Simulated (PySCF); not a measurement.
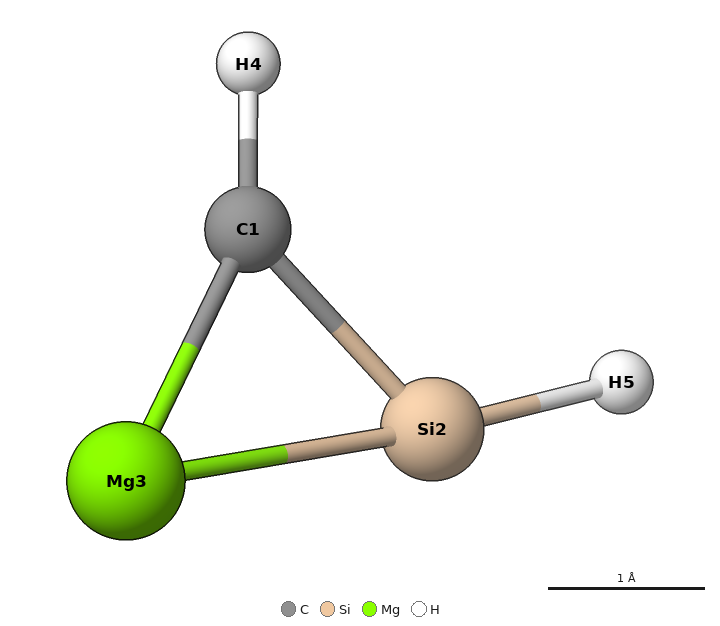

Atoms carry their numbers in the input. The computed structure is the end point of a PBE-D4/def2-SVP optimisation. No frequency run is at hand to confirm it as a minimum.

> How are the neighbours of atom 2 arranged?

Si2 has 3 neighbours (C1 at 1.80, Mg3 at 2.43, H5 at 1.54 Å); the arrangement is T-shaped.

Timing: the calculation behind this (5 atoms in its input) took 65 s on 2 threads of virtual AMD Turin. The host was shared with other jobs.
